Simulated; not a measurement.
# Si on the As site in GaAs: how the atoms around it move

Si on the As site in GaAs, a crystal with space group F4̄3m: charge state +1, in a supercell of 54 atoms. The atoms were relaxed with r²SCAN.

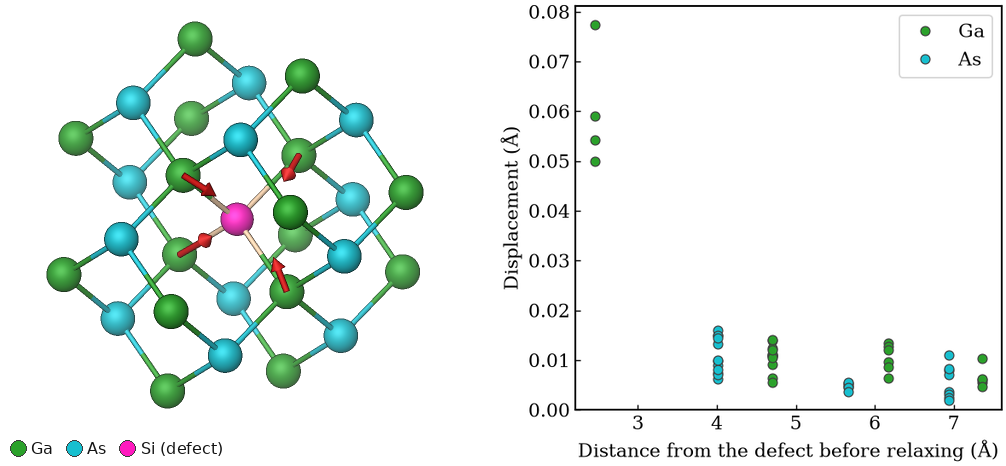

Left: the surroundings of the defect before relaxing, with arrows 19 times as long as the displacements. Right: how far each other atom moves.

The nearest neighbours of the Si atom are four Ga. Their distance from it shrinks from 2.45 to 2.40 Å on average. They don't all do so alike: afterwards they lie between 2.36 and 2.42 Å away. The largest displacement of another atom is 0.08 Å; beyond 6.0 Å, half the shortest distance between a defect and its periodic image, no atom moves by more than 0.02 Å.

The run (relaxation of atoms, r2SCAN, Ga27SiAs26, 54 atoms, charge +1, k-mesh 2×2×2, cutoff 500 eV) took 15 s on 1 × NVIDIA GB200 (shared by up to 2 runs) with 32 threads of Arm Neoverse V2, shared host.
